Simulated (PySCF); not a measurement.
# Geometry relaxation, with input and output: NHO$_{2}$

System: NHO$_{2}$ (nitrous acid), SMILES O=NO.
Method: SVWN5/ma-def2-SVP, RKS (PySCF 2.14.0).

The geometry comes from this level: PBE0-D4/def2-TZVP symmetrised. Figures and captions count atoms from 1; the log counts them from 0 in places.

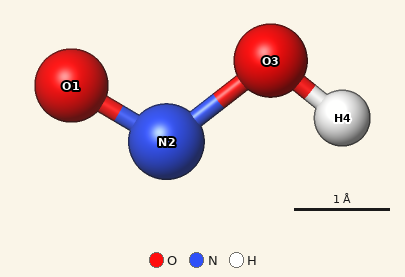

*The starting structure (ball-and-stick view, seen on its broad side; atoms are numbered from 1 in the order of the input).*

Bond lengths as drawn: H–O 0.97 Å and N–O 1.16 to 1.40 Å.

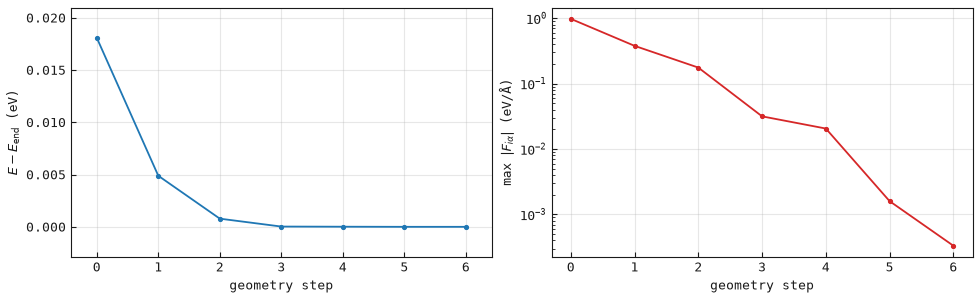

*Progress of the relaxation, step by step (steps are counted from 0).*

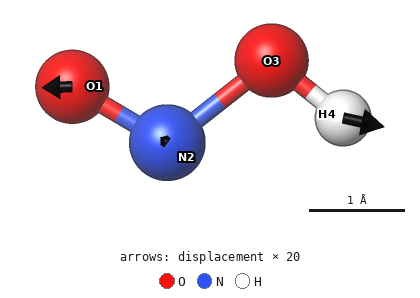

*The starting structure with the displacements as black arrows, magnified 20 times (ball-and-stick view, seen at a tilt). The two geometries are laid on each other by the best rigid fit.*

The energy falls by 0.018 eV in 6 geometry steps. The largest force component goes from 0.98 to 0.00033 eV/Å. H4 moves most after the best rigid fit: 0.023 Å. By element the largest moves are H 0.023 Å, O 0.016 Å, N 0.005 Å. Distances before and after: O3–H4 0.967 → 0.990 Å, O1–N2 1.162 → 1.171 Å. (Atoms are counted from 1 in the order of the input.)

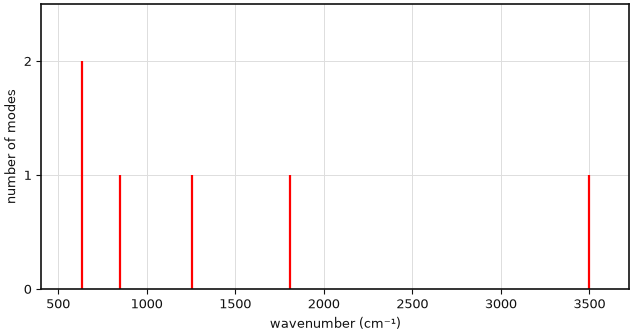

*Harmonic vibrational wavenumbers from the force constants; neighbouring modes closer than 13 cm⁻¹ are counted in one stick.*

6 modes from 632 to 3496 cm⁻¹, none imaginary.

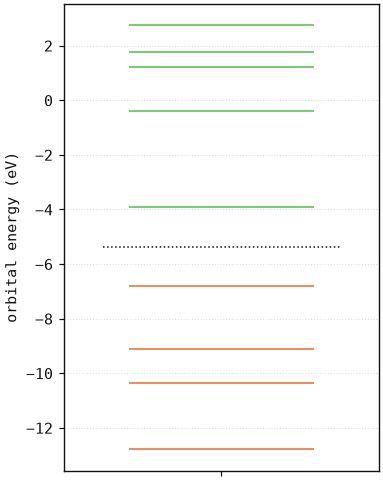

*Orbital energies near the frontier; the dotted line parts filled from empty levels, and levels within 0.02 eV of each other stand side by side.*

Highest filled −6.81 eV, lowest empty −3.91 eV, 2.90 eV apart.

The input that produced these results follows, with the program's output.

Input (calc.py)
```python
from pyscf import gto, dft, symm
from pyscf.hessian import thermo
from pyscf.geomopt.geometric_solver import kernel as optimise

mol = gto.M(
    atom='''
O      0.583678     0.018003     1.949644
N      0.406988    -0.863799    -0.053258
O     -0.883317     0.750140    -1.697358
H     -0.899360    -0.189337    -3.264564
''',
    verbose=3,
    unit='bohr',
    max_memory=1860,
    charge=0,
    spin=0,
    basis='ma-def2-svp',
)

myscf = dft.RKS(mol, xc='svwn')
myscf.grids.level = 4
myscf.conv_tol = 1e-10
converged, mol_eq = optimise(myscf, maxsteps=60, convergence_set='GAU_TIGHT')
print('converged:', converged)
print(mol_eq.tostring())

myscf.reset(mol_eq)
mol = mol_eq
myscf.kernel()
if not myscf.converged:
    myscf = myscf.newton().run(myscf.mo_coeff, myscf.mo_occ)
etot = myscf.e_tot
print(f'total energy: {etot:.8f} hartree')
hess = myscf.Hessian().kernel()
modes = thermo.harmonic_analysis(mol, hess)
thermo.dump_normal_mode(mol, modes)
symm.geom.TOLERANCE = 1e-3  # for the symmetry number
th = thermo.thermo(myscf, modes['freq_au'], 298.15, 101325)
thermo.dump_thermo(mol, th)
```

Run as:
```bash
OMP_NUM_THREADS=1 python calc.py
```

What the program printed
```
#|     Arguments passed to driver run_optimizer():      |#
convergence_set           GAU_TIGHT
customengine              <pyscf.geomopt.geometric_solver.PySCFEngine object>
maxiter                   60
----------------------------------------------------------
Custom engine selected.
Bonds will be generated from interatomic distances less than 1.20 times sum of covalent radii
12 internal coordinates being used (instead of 12 Cartesians)
Internal coordinate system (atoms numbered from 1):
Distance 1-2
Distance 2-3
Distance 3-4
Angle 1-2-3
Angle 2-3-4
Dihedral 1-2-3-4
Translation-X 1-4
Translation-Y 1-4
Translation-Z 1-4
Rotation-A 1-4
Rotation-B 1-4
Rotation-C 1-4
<class 'geometric.internal.Distance'> : 3
<class 'geometric.internal.Angle'> : 2
<class 'geometric.internal.Dihedral'> : 1
<class 'geometric.internal.TranslationX'> : 1
<class 'geometric.internal.TranslationY'> : 1
<class 'geometric.internal.TranslationZ'> : 1
<class 'geometric.internal.RotationA'> : 1
<class 'geometric.internal.RotationB'> : 1
<class 'geometric.internal.RotationC'> : 1
> ===== Optimization Info: ====
> Job type: Energy minimization
> Maximum number of optimization cycles: 60
> Initial / maximum trust radius (Angstrom): 0.100 / 0.300
> Convergence Criteria:
> Will converge when all 5 criteria are reached:
>  |Delta-E| < 1.00e-06
>  RMS-Grad  < 1.00e-05
>  Max-Grad  < 1.50e-05
>  RMS-Disp  < 4.00e-05
>  Max-Disp  < 6.00e-05
> === End Optimization Info ===

Geometry optimization cycle 1
Cartesian coordinates (Angstrom)
 Atom        New coordinates             dX        dY        dZ
   O   0.308869   0.009527   1.031707    0.000000  0.000000  0.000000
   N   0.215369  -0.457103  -0.028183   -0.000000  0.000000  0.000000
   O  -0.467431   0.396957  -0.898203    0.000000  0.000000  0.000000
   H  -0.475921  -0.100193  -1.727533    0.000000  0.000000  0.000000
converged SCF energy = -204.065774930418
--------------- RKS_Scanner gradients ---------------
         x                y                z
0 O    -0.0032226928    -0.0042275644    -0.0174229985
1 N     0.0016553034     0.0038836974     0.0117027626
2 O     0.0004681013    -0.0092310815    -0.0133301859
3 H     0.0010990678     0.0095728567     0.0190484576
----------------------------------------------
cycle 1: E = -204.06577493  dE = -204.066  norm(grad) = 0.0347191
Step    0 : Gradient = 1.736e-02/2.135e-02 (rms/max) Energy = -204.0657749304
Hessian Eigenvalues: 2.30000e-02 5.00000e-02 5.00000e-02 ... 4.60636e-01 5.40023e-01 1.26603e+00

Geometry optimization cycle 2
Cartesian coordinates (Angstrom)
 Atom        New coordinates             dX        dY        dZ
   O   0.319437   0.002399   1.055176    0.010567 -0.007128  0.023468
   N   0.213776  -0.447988  -0.018711   -0.001593  0.009115  0.009472
   O  -0.469556   0.397973  -0.903708   -0.002125  0.001016 -0.005505
   H  -0.482761  -0.103107  -1.754885   -0.006841 -0.002914 -0.027352
converged SCF energy = -204.066260099936
--------------- RKS_Scanner gradients ---------------
         x                y                z
0 O     0.0028379425    -0.0047646810     0.0016625173
1 N    -0.0022465209     0.0073618108     0.0044663541
2 O     0.0003312752    -0.0047829024    -0.0066134684
3 H    -0.0009251551     0.0021851026     0.0004819248
----------------------------------------------
cycle 2: E = -204.0662601  dE = -0.00048517  norm(grad) = 0.0136124
Step    1 : Displace = 2.078e-02/2.836e-02 (rms/max) Trust = 1.000e-01 (=) Grad = 6.806e-03/8.899e-03 (rms/max) E (change) = -204.0662600999 (-4.852e-04) Quality = 0.669
Hessian Eigenvalues: 2.30000e-02 5.00000e-02 5.00000e-02 ... 4.55494e-01 5.63946e-01 1.23170e+00

Geometry optimization cycle 3
Cartesian coordinates (Angstrom)
 Atom        New coordinates             dX        dY        dZ
   O   0.312935   0.009982   1.046020   -0.006502  0.007583 -0.009155
   N   0.217269  -0.457999  -0.023311    0.003493 -0.010011 -0.004600
   O  -0.467509   0.400097  -0.893642    0.002047  0.002124  0.010066
   H  -0.481718  -0.102760  -1.751089    0.001043  0.000347  0.003796
converged SCF energy = -204.066410909465
--------------- RKS_Scanner gradients ---------------
         x                y                z
0 O    -0.0008700136     0.0015990407    -0.0002888367
1 N     0.0012727039    -0.0030170241    -0.0006800774
2 O    -0.0004856707     0.0031084898     0.0034229038
3 H     0.0000825932    -0.0016924559    -0.0024560387
----------------------------------------------
cycle 3: E = -204.066410909  dE = -0.00015081  norm(grad) = 0.00671567
Step    2 : Displace = 1.052e-02/1.356e-02 (rms/max) Trust = 1.000e-01 (=) Grad = 3.358e-03/4.649e-03 (rms/max) E (change) = -204.0664109095 (-1.508e-04) Quality = 0.649
Hessian Eigenvalues: 2.30000e-02 4.99999e-02 5.00000e-02 ... 4.56015e-01 5.54696e-01 1.23266e+00

Geometry optimization cycle 4
Cartesian coordinates (Angstrom)
 Atom        New coordinates             dX        dY        dZ
   O   0.314320   0.007796   1.047173    0.001385 -0.002186  0.001152
   N   0.215733  -0.454948  -0.023438   -0.001536  0.003051 -0.000127
   O  -0.468182   0.399847  -0.896363   -0.000673 -0.000250 -0.002722
   H  -0.480880  -0.103320  -1.749333    0.000838 -0.000561  0.001756
converged SCF energy = -204.066438699875
--------------- RKS_Scanner gradients ---------------
         x                y                z
0 O    -0.0000215221    -0.0001702975    -0.0003456029
1 N     0.0002467445    -0.0001180729     0.0006145857
2 O    -0.0002482001     0.0003655079    -0.0002194045
3 H     0.0000219078    -0.0000786909    -0.0000519612
----------------------------------------------
cycle 4: E = -204.0664387  dE = -2.77904e-05  norm(grad) = 0.000924205
Step    3 : Displace = 2.816e-03/3.400e-03 (rms/max) Trust = 1.000e-01 (=) Grad = 4.621e-04/6.727e-04 (rms/max) E (change) = -204.0664386999 (-2.779e-05) Quality = 1.009
Hessian Eigenvalues: 2.30000e-02 4.99992e-02 5.00000e-02 ... 4.69912e-01 5.84500e-01 1.23026e+00

Geometry optimization cycle 5
Cartesian coordinates (Angstrom)
 Atom        New coordinates             dX        dY        dZ
   O   0.314211   0.007961   1.047183   -0.000109  0.000165  0.000011
   N   0.215668  -0.454915  -0.023551   -0.000065  0.000032 -0.000113
   O  -0.467944   0.399544  -0.896186    0.000237 -0.000303  0.000177
   H  -0.480898  -0.103147  -1.749304   -0.000018  0.000173  0.000028
converged SCF energy = -204.066439226019
--------------- RKS_Scanner gradients ---------------
         x                y                z
0 O    -0.0000142277    -0.0000978946    -0.0002059536
1 N     0.0001719321    -0.0000991258     0.0004001201
2 O    -0.0001654908     0.0002016703    -0.0002102478
3 H     0.0000067250    -0.0000062178     0.0000137107
----------------------------------------------
cycle 5: E = -204.066439226  dE = -5.26144e-07  norm(grad) = 0.000603506
Step    4 : Displace = 2.535e-04/4.140e-04 (rms/max) Trust = 1.414e-01 (+) Grad = 3.018e-04/4.466e-04 (rms/max) E (change) = -204.0664392260 (-5.261e-07) Quality = 1.625
Hessian Eigenvalues: 2.30009e-02 4.97895e-02 5.00000e-02 ... 4.58881e-01 5.56659e-01 1.15138e+00

Geometry optimization cycle 6
Cartesian coordinates (Angstrom)
 Atom        New coordinates             dX        dY        dZ
   O   0.314000   0.008191   1.047213   -0.000211  0.000231  0.000030
   N   0.215458  -0.454708  -0.023835   -0.000210  0.000207 -0.000284
   O  -0.467522   0.399176  -0.895780    0.000422 -0.000368  0.000406
   H  -0.480770  -0.103025  -1.749166    0.000128  0.000122  0.000138
converged SCF energy = -204.066439633343
--------------- RKS_Scanner gradients ---------------
         x                y                z
0 O     0.0000005063     0.0000130419     0.0000237560
1 N     0.0000090056    -0.0000240393    -0.0000177854
2 O    -0.0000086144    -0.0000060332    -0.0000310155
3 H    -0.0000019736     0.0000154610     0.0000226853
----------------------------------------------
cycle 6: E = -204.066439633  dE = -4.07324e-07  norm(grad) = 5.9499e-05
Step    5 : Displace = 4.209e-04/6.510e-04 (rms/max) Trust = 2.000e-01 (+) Grad = 2.975e-05/3.275e-05 (rms/max) E (change) = -204.0664396333 (-4.073e-07) Quality = 1.018
Hessian Eigenvalues: 2.30026e-02 4.95286e-02 5.00000e-02 ... 4.56132e-01 5.59978e-01 1.16563e+00

Geometry optimization cycle 7
Cartesian coordinates (Angstrom)
 Atom        New coordinates             dX        dY        dZ
   O   0.313974   0.008217   1.047245   -0.000027  0.000026  0.000033
   N   0.215428  -0.454675  -0.023798   -0.000030  0.000033  0.000037
   O  -0.467493   0.399192  -0.895752    0.000029  0.000016  0.000028
   H  -0.480695  -0.103030  -1.749159    0.000075 -0.000005  0.000007
converged SCF energy = -204.066439635381
--------------- RKS_Scanner gradients ---------------
         x                y                z
0 O     0.0000011682     0.0000028437     0.0000059639
1 N     0.0000020685    -0.0000052938    -0.0000064467
2 O    -0.0000037305    -0.0000021340    -0.0000051017
3 H    -0.0000005875     0.0000030152     0.0000032231
----------------------------------------------
cycle 7: E = -204.066439635  dE = -2.03818e-09  norm(grad) = 1.35353e-05
Step    6 : Displace = 2.158e-05/2.768e-05 (rms/max) Trust = 2.828e-01 (+) Grad = 6.768e-06/8.594e-06 (rms/max) E (change) = -204.0664396354 (-2.038e-09) Quality = 1.146
Hessian Eigenvalues: 2.30026e-02 4.95286e-02 5.00000e-02 ... 4.56132e-01 5.59978e-01 1.16563e+00
Converged! =D

converged: True
O           0.31397361        0.00821730        1.04724547
N           0.21542846       -0.45467518       -0.02379834
O          -0.46749331        0.39919209       -0.89575204
H          -0.48069462       -0.10302993       -1.74915863
converged SCF energy = -204.066439635386
total energy: -204.06643964 hartree
Mode                                 0                   1                   2
Irrep
Freq [cm^-1]                      631.7090            637.8264            847.3794
Reduced mass [au]                   1.1666              9.4051              5.7740
Force const [Dyne/A]                0.2743              2.2543              2.4428
Char temp [K]                     908.8886            917.6902           1219.1903
Normal mode                   x     y     z       x     y     z       x     y     z
       0   O                 0.04  0.02 -0.01    0.06 -0.07  0.10    0.04 -0.05  0.04
       1   N                -0.06 -0.03  0.02    0.01  0.03  0.08   -0.11  0.17 -0.08
       2   O                -0.04 -0.02  0.01   -0.08  0.05 -0.16    0.05 -0.08  0.03
       3   H                 0.80  0.39 -0.24    0.09 -0.19 -0.02    0.17 -0.26  0.13
Mode                                 3                   4                   5
Irrep
Freq [cm^-1]                     1255.5626           1809.1062           3496.1563
Reduced mass [au]                   1.2927             12.0291              1.0663
Force const [Dyne/A]                1.2006             23.1958              7.6789
Char temp [K]                    1806.4750           2602.9010           5030.1905
Normal mode                   x     y     z       x     y     z       x     y     z
       0   O                 0.02 -0.00  0.07   -0.01 -0.07 -0.15    0.00 -0.00 -0.00
       1   N                -0.02  0.04 -0.01    0.00  0.10  0.17   -0.00  0.00  0.00
       2   O                 0.02 -0.07 -0.04    0.01 -0.02  0.00    0.00  0.03  0.05
       3   H                -0.43  0.62 -0.43   -0.06  0.10 -0.05   -0.02 -0.48 -0.84
temperature 298.1500 [K]
pressure 101325.00 [Pa]
Rotational constants [GHz] 97.06977 12.73622 11.25896
Symmetry number 1
Zero-point energy (ZPE) 0.01977 [Eh]   51904.411 [J/mol]
                           tot       elec      trans        rot        vib
Entropy [J/mol/K]       247.429      0.000    156.767     86.498      4.164
Cv [J/mol/K]             36.197      0.000     12.472     12.472     11.254
Cp [J/mol/K]             44.512      0.000     20.786     12.472     11.254
Internal energy [J/mol]                      3718.434   3718.434  52860.467
Internal energy [Eh]   -204.04347  -204.06644
Enthalpy [J/mol]                             6197.391   3718.434  52860.467
Enthalpy [Eh]          -204.04253
Gibbs free energy [J/mol]                  -40542.726 -22070.904  51618.985
Gibbs free energy [Eh] -204.07063
```

Trajectory as extended XYZ (Å, eV, eV/Å), 7 frames, from step=0 to step=6
```
4
Properties=species:S:1:pos:R:3:forces:R:3 step=0 energy=-5552.91262
O     0.3089    0.0095    1.0317    0.1657   0.2174   0.8959
N     0.2154   -0.4571   -0.0282   -0.0851  -0.1997  -0.6018
O    -0.4674    0.3970   -0.8982   -0.0241   0.4747   0.6855
H    -0.4759   -0.1002   -1.7275   -0.0565  -0.4923  -0.9795
4
Properties=species:S:1:pos:R:3:forces:R:3 step=1 energy=-5552.92582
O     0.3194    0.0024    1.0552   -0.1459   0.2450  -0.0855
N     0.2138   -0.4480   -0.0187    0.1155  -0.3786  -0.2297
O    -0.4696    0.3980   -0.9037   -0.0170   0.2459   0.3401
H    -0.4828   -0.1031   -1.7549    0.0476  -0.1124  -0.0248
4
Properties=species:S:1:pos:R:3:forces:R:3 step=2 energy=-5552.92993
O     0.3129    0.0100    1.0460    0.0447  -0.0822   0.0149
N     0.2173   -0.4580   -0.0233   -0.0654   0.1551   0.0350
O    -0.4675    0.4001   -0.8936    0.0250  -0.1598  -0.1760
H    -0.4817   -0.1028   -1.7511   -0.0042   0.0870   0.1263
4
Properties=species:S:1:pos:R:3:forces:R:3 step=3 energy=-5552.93068
O     0.3143    0.0078    1.0472    0.0011   0.0088   0.0178
N     0.2157   -0.4549   -0.0234   -0.0127   0.0061  -0.0316
O    -0.4682    0.3998   -0.8964    0.0128  -0.0188   0.0113
H    -0.4809   -0.1033   -1.7493   -0.0011   0.0040   0.0027
4
Properties=species:S:1:pos:R:3:forces:R:3 step=4 energy=-5552.93070
O     0.3142    0.0080    1.0472    0.0007   0.0050   0.0106
N     0.2157   -0.4549   -0.0236   -0.0088   0.0051  -0.0206
O    -0.4679    0.3995   -0.8962    0.0085  -0.0104   0.0108
H    -0.4809   -0.1031   -1.7493   -0.0003   0.0003  -0.0007
4
Properties=species:S:1:pos:R:3:forces:R:3 step=5 energy=-5552.93071
O     0.3140    0.0082    1.0472    0.0000  -0.0007  -0.0012
N     0.2155   -0.4547   -0.0238   -0.0005   0.0012   0.0009
O    -0.4675    0.3992   -0.8958    0.0004   0.0003   0.0016
H    -0.4808   -0.1030   -1.7492    0.0001  -0.0008  -0.0012
4
Properties=species:S:1:pos:R:3:forces:R:3 step=6 energy=-5552.93071
O     0.3140    0.0082    1.0472   -0.0001  -0.0001  -0.0003
N     0.2154   -0.4547   -0.0238   -0.0001   0.0003   0.0003
O    -0.4675    0.3992   -0.8958    0.0002   0.0001   0.0003
H    -0.4807   -0.1030   -1.7492    0.0000  -0.0002  -0.0002
```

Summary

| quantity | value |
| --- | --- |
| outcome | converged |
| total energy | −204.066440 hartree |
| basis functions | 56 |
| HOMO | −6.81 eV |
| LUMO | −3.91 eV |
| zero-point energy | 0.019769 hartree |
| dipole moment | 2.43 D |
| wavenumbers, lowest and highest | 632 and 3496 cm⁻¹ |
| hardware | 1 thread of Intel Xeon (Sapphire Rapids), 64 GiB of memory available, shared host |
| wall time | 36 s |
| peak memory | 0.49 GiB |
